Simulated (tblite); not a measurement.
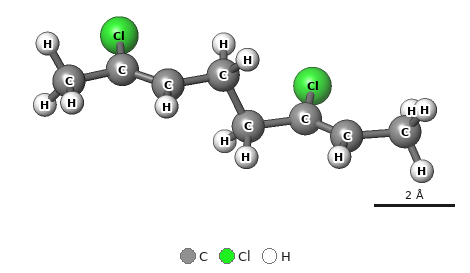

*The input geometry (ball-and-stick view, seen at a tilt).*

**Geometry relaxation of C8H12Cl2 (part 1 of 2)**

- system: C8H12Cl2
- method: GFN2-xTB geometry optimisation, gas phase (tblite 0.8.0)

Input file
```
{"job": {"xc": "GFN2-xTB", "basis": "xTB", "kind": "relax"}, "charge": 0, "multiplicity": 1}
C      4.323500     0.280000     0.112600
C      2.898900    -0.203900     0.180900
C      1.875700     0.138600    -0.584600
Cl     2.035600     1.273200    -1.904100
C      0.482600    -0.439600    -0.421600
C     -0.497300     0.550200     0.216700
C     -1.837000    -0.081600     0.451700
C     -2.974300     0.157900    -0.204300
C     -4.272900    -0.526800     0.109700
Cl    -3.071700     1.266200    -1.525500
H      4.985300    -0.563000    -0.067800
H      4.478700     1.015900    -0.674400
H      4.589900     0.745600     1.075800
H      2.732800    -0.934200     0.981000
H      0.100800    -0.748100    -1.406800
H      0.530400    -1.349500     0.192500
H     -0.099100     0.881400     1.194300
H     -0.577300     1.451900    -0.389100
H     -1.859500    -0.804900     1.275300
H     -4.634000    -1.087300    -0.750700
H     -5.042100     0.220200     0.389600
H     -4.179500    -1.222700     0.945000
```

The first line tells a small driver script what to run in tblite; the rest is the geometry in Å.

Run as:
```bash
OMP_NUM_THREADS=1 python <driver script> task.json out
```

Log
```
step      E/eV     max force
  0    -879.47997    0.842
  1    -879.51223    0.563
  2    -879.52515    0.253
  3    -879.53232    0.179
  4    -879.53758    0.135
  5    -879.53965    0.111
  6    -879.54161    0.097
  7    -879.54333    0.110
  8    -879.54548    0.111
  9    -879.54777    0.118
 10    -879.54999    0.124
 11    -879.55197    0.127
 12    -879.55361    0.094
 13    -879.55473    0.073
 14    -879.55548    0.064
 15    -879.55609    0.059
 16    -879.55656    0.047
 17    -879.55684    0.037
 18    -879.55684    0.037
 19    -879.55694    0.023
 20    -879.55718    0.022
 21    -879.55726    0.024
 22    -879.55749    0.030
 23    -879.55767    0.035
 24    -879.55790    0.032
 25    -879.55811    0.032
 26    -879.55830    0.029
 27    -879.55844    0.024
 28    -879.55858    0.028
 29    -879.55874    0.030
 30    -879.55892    0.032
 31    -879.55910    0.034
 32    -879.55925    0.036
 33    -879.55938    0.032
 34    -879.55950    0.026
 35    -879.55963    0.025
 36    -879.55976    0.024
 37    -879.55986    0.025
 38    -879.55993    0.020
 39    -879.55999    0.019
 40    -879.56005    0.018
 41    -879.56011    0.016
 42    -879.56016    0.017
 43    -879.56021    0.016
 44    -879.56025    0.021
 45    -879.56029    0.020
 46    -879.56033    0.013
 47    -879.56037    0.010
 48    -879.56039    0.013
 49    -879.56042    0.014
 50    -879.56045    0.012
 51    -879.56049    0.013
 52    -879.56053    0.013
 53    -879.56057    0.015
 54    -879.56061    0.016
 55    -879.56065    0.018
 56    -879.56070    0.015
 57    -879.56075    0.015
 58    -879.56080    0.015
 59    -879.56087    0.020
 60    -879.56095    0.023
 61    -879.56107    0.027
 62    -879.56119    0.025
 63    -879.56129    0.022
 64    -879.56136    0.020
 65    -879.56141    0.014
 66    -879.56145    0.013
 67    -879.56148    0.011
 68    -879.56150    0.009
 69    -879.56152    0.009
 70    -879.56154    0.009
 71    -879.56156    0.010
 72    -879.56157    0.009
 73    -879.56159    0.009
 74    -879.56160    0.008
 75    -879.56161    0.010
 76    -879.56163    0.010
 77    -879.56165    0.009
 78    -879.56167    0.010
 79    -879.56169    0.010
 80    -879.56171    0.013
 81    -879.56172    0.014
 82    -879.56174    0.009
 83    -879.56175    0.007
 84    -879.56176    0.007
 85    -879.56177    0.010
 86    -879.56179    0.015
 87    -879.56182    0.016
 88    -879.56185    0.014
 89    -879.56188    0.013
 90    -879.56192    0.015
 91    -879.56197    0.021
 92    -879.56204    0.021
 93    -879.56210    0.019
 94    -879.56215    0.019
 95    -879.56221    0.018
 96    -879.56228    0.020
 97    -879.56235    0.018
 98    -879.56239    0.010
 99    -879.56240    0.008
100    -879.56241    0.006
101    -879.56242    0.005
102    -879.56242    0.004
103    -879.56243    0.005
104    -879.56243    0.005
105    -879.56244    0.005
106    -879.56244    0.004
107    -879.56244    0.003
```

Trajectory as extended XYZ (Å, eV, eV/Å), 12 frames, from step=0 to step=107
```
22
Properties=species:S:1:pos:R:3:forces:R:3 step=0 energy=-879.47997
C     4.3235    0.2800    0.1126   -0.3700   0.2590   0.2020
C     2.8989   -0.2039    0.1809    0.5490  -0.0930   0.3130
C     1.8757    0.1386   -0.5846   -0.4810  -0.2880   0.0100
Cl    2.0356    1.2732   -1.9041   -0.0280  -0.1500   0.2720
C     0.4826   -0.4396   -0.4216    0.2740  -0.1920  -0.3050
C    -0.4973    0.5502    0.2167   -0.0040   0.3330   0.4700
C    -1.8370   -0.0816    0.4517   -0.2060   0.0340   0.0300
C    -2.9743    0.1579   -0.2043    0.2550  -0.5780   0.5560
C    -4.2729   -0.5268    0.1097   -0.3530   0.3420   0.2440
Cl   -3.0717    1.2662   -1.5255    0.0630   0.0800  -0.0290
H     4.9853   -0.5630   -0.0678    0.0440  -0.0290   0.0780
H     4.4787    1.0159   -0.6744   -0.1390  -0.0660   0.0210
H     4.5899    0.7456    1.0758   -0.0320  -0.2370  -0.3420
H     2.7328   -0.9342    0.9810   -0.0730   0.2910  -0.3510
H     0.1008   -0.7481   -1.4068    0.0660   0.1950   0.1820
H     0.5304   -1.3495    0.1925    0.1050   0.2420  -0.0420
H    -0.0991    0.8814    1.1943   -0.0390  -0.2290  -0.2700
H    -0.5773    1.4519   -0.3891   -0.1100  -0.0920  -0.2130
H    -1.8595   -0.8049    1.2753   -0.0640   0.2710  -0.4130
H    -4.6340   -1.0873   -0.7507   -0.0090   0.1110  -0.0600
H    -5.0421    0.2202    0.3896    0.3710  -0.3330  -0.2550
H    -4.1795   -1.2227    0.9450    0.1790   0.1310  -0.0970
22
Properties=species:S:1:pos:R:3:forces:R:3 step=9 energy=-879.54777
C     4.3022    0.2873    0.1091   -0.0380  -0.0480   0.0010
C     2.8977   -0.2137    0.1953    0.0230   0.0220   0.0220
C     1.8658    0.1165   -0.5697    0.0020  -0.0090   0.0080
Cl    2.0266    1.2682   -1.8653   -0.0010  -0.0200   0.0730
C     0.4829   -0.4442   -0.4232    0.0030   0.0380   0.0180
C    -0.4963    0.5600    0.2191    0.0210  -0.0480  -0.0360
C    -1.8267   -0.0792    0.4648    0.0250   0.0120  -0.0020
C    -2.9599    0.1355   -0.1881   -0.0190  -0.0280   0.0180
C    -4.2663   -0.5252    0.1128    0.0220  -0.0110  -0.0320
Cl   -3.0506    1.2660   -1.5064    0.0400   0.0080   0.0170
H     4.9783   -0.5532   -0.0628   -0.0440   0.0700  -0.0400
H     4.4268    1.0167   -0.6893   -0.0520  -0.0780   0.0720
H     4.5907    0.7401    1.0587   -0.0270   0.0330  -0.0500
H     2.7156   -0.9367    0.9824    0.0190   0.0320  -0.0480
H     0.0962   -0.7165   -1.4069    0.0090  -0.0710   0.0170
H     0.5400   -1.3374    0.2037   -0.0520   0.0020  -0.0730
H    -0.0782    0.8729    1.1785   -0.0020   0.0910  -0.0160
H    -0.6008    1.4305   -0.4303    0.0040  -0.0400   0.0510
H    -1.8521   -0.8084    1.2638    0.0260   0.0020  -0.0020
H    -4.6306   -1.0665   -0.7611    0.0550  -0.0090   0.0400
H    -5.0169    0.2227    0.3643    0.0150   0.0140   0.0340
H    -4.1547   -1.2160    0.9467   -0.0290   0.0370  -0.0720
22
Properties=species:S:1:pos:R:3:forces:R:3 step=19 energy=-879.55694
C     4.2834    0.2882    0.1087   -0.0110   0.0050  -0.0030
C     2.8877   -0.2235    0.2111    0.0050  -0.0120  -0.0060
C     1.8593    0.1060   -0.5571    0.0050  -0.0060   0.0040
Cl    2.0221    1.2787   -1.8306   -0.0140   0.0030   0.0050
C     0.4779   -0.4519   -0.4226    0.0030  -0.0070   0.0000
C    -0.4916    0.5603    0.2153    0.0010  -0.0100  -0.0100
C    -1.8140   -0.0833    0.4760   -0.0060   0.0080   0.0080
C    -2.9438    0.1324   -0.1813   -0.0070   0.0110   0.0110
C    -4.2538   -0.5209    0.1069    0.0030  -0.0010   0.0010
Cl   -3.0181    1.2738   -1.4918    0.0000   0.0080  -0.0050
H     4.9668   -0.5404   -0.0792   -0.0060   0.0210   0.0080
H     4.3752    1.0109   -0.6966    0.0130   0.0060   0.0110
H     4.5813    0.7580    1.0459   -0.0050  -0.0010  -0.0140
H     2.7100   -0.9521    0.9910    0.0180  -0.0120  -0.0040
H     0.0971   -0.7287   -1.4077   -0.0090  -0.0020   0.0050
H     0.5216   -1.3510    0.1949   -0.0140   0.0010   0.0110
H    -0.0672    0.9077    1.1610    0.0020  -0.0110  -0.0160
H    -0.6112    1.4174   -0.4469    0.0200  -0.0050  -0.0030
H    -1.8316   -0.8180    1.2694    0.0100   0.0090   0.0120
H    -4.6100   -1.0626   -0.7684    0.0020   0.0140  -0.0020
H    -4.9984    0.2328    0.3609   -0.0040  -0.0160  -0.0110
H    -4.1531   -1.2145    0.9373   -0.0070  -0.0020  -0.0030
22
Properties=species:S:1:pos:R:3:forces:R:3 step=29 energy=-879.55874
C     4.2824    0.2954    0.1073   -0.0050   0.0040  -0.0020
C     2.8925   -0.2316    0.2044   -0.0180  -0.0220  -0.0060
C     1.8572    0.0936   -0.5560   -0.0160   0.0060  -0.0090
Cl    2.0051    1.2801   -1.8186    0.0010   0.0100  -0.0070
C     0.4751   -0.4642   -0.4202   -0.0050  -0.0020   0.0070
C    -0.4875    0.5590    0.2119   -0.0030  -0.0080   0.0030
C    -1.8148   -0.0730    0.4805    0.0070  -0.0060   0.0080
C    -2.9466    0.1410   -0.1739    0.0160   0.0200  -0.0080
C    -4.2559   -0.5182    0.1050    0.0160   0.0010  -0.0010
Cl   -3.0188    1.2792   -1.4880   -0.0010   0.0100  -0.0070
H     4.9739   -0.5258   -0.0775    0.0190  -0.0020  -0.0010
H     4.3761    1.0218   -0.6934   -0.0130   0.0170  -0.0160
H     4.5699    0.7649    1.0472    0.0020   0.0080   0.0100
H     2.7289   -0.9700    0.9772   -0.0070  -0.0260   0.0130
H     0.0914   -0.7442   -1.4038    0.0100   0.0010   0.0130
H     0.5108   -1.3591    0.2036    0.0140  -0.0020   0.0060
H    -0.0573    0.9046    1.1556   -0.0070   0.0080  -0.0160
H    -0.5962    1.4137   -0.4553   -0.0040  -0.0080   0.0080
H    -1.8286   -0.8014    1.2798   -0.0110  -0.0050   0.0060
H    -4.6000   -1.0554   -0.7774   -0.0090  -0.0010  -0.0080
H    -5.0098    0.2265    0.3573    0.0120   0.0050  -0.0080
H    -4.1583   -1.2175    0.9304    0.0040  -0.0090   0.0130
22
Properties=species:S:1:pos:R:3:forces:R:3 step=38 energy=-879.55993
C     4.2771    0.3006    0.1046    0.0030   0.0060   0.0010
C     2.8947   -0.2476    0.1964   -0.0070   0.0000  -0.0010
C     1.8544    0.0842   -0.5545   -0.0030   0.0000  -0.0060
Cl    1.9909    1.2834   -1.8063    0.0030   0.0110  -0.0030
C     0.4743   -0.4755   -0.4130   -0.0030   0.0040   0.0080
C    -0.4847    0.5555    0.2132    0.0020  -0.0030  -0.0030
C    -1.8145   -0.0678    0.4860    0.0060  -0.0030   0.0000
C    -2.9431    0.1492   -0.1728    0.0080   0.0000  -0.0020
C    -4.2510   -0.5145    0.1008   -0.0020   0.0060  -0.0040
Cl   -3.0157    1.2898   -1.4846    0.0120   0.0000  -0.0060
H     4.9872   -0.5049   -0.0789   -0.0020  -0.0070  -0.0080
H     4.3581    1.0326   -0.6929   -0.0030   0.0030  -0.0130
H     4.5528    0.7739    1.0464   -0.0020   0.0050   0.0130
H     2.7373   -0.9976    0.9599    0.0070  -0.0080   0.0040
H     0.0891   -0.7621   -1.3940    0.0010  -0.0050   0.0190
H     0.5158   -1.3653    0.2177   -0.0100   0.0020   0.0010
H    -0.0505    0.9109    1.1513   -0.0110  -0.0050  -0.0060
H    -0.5925    1.4035   -0.4625    0.0010  -0.0020   0.0060
H    -1.8376   -0.7918    1.2893    0.0110  -0.0090  -0.0060
H    -4.5915   -1.0486   -0.7851   -0.0040  -0.0070  -0.0030
H    -5.0069    0.2283    0.3509   -0.0040   0.0060   0.0080
H    -4.1542   -1.2166    0.9244   -0.0030   0.0050   0.0000
```

Run time: the GFN2-xTB geometry optimisation behind this (22 atoms in its input) took 1 s of wall time on one thread of Arm Neoverse V1. The host was shared with other jobs, which can slow a run.
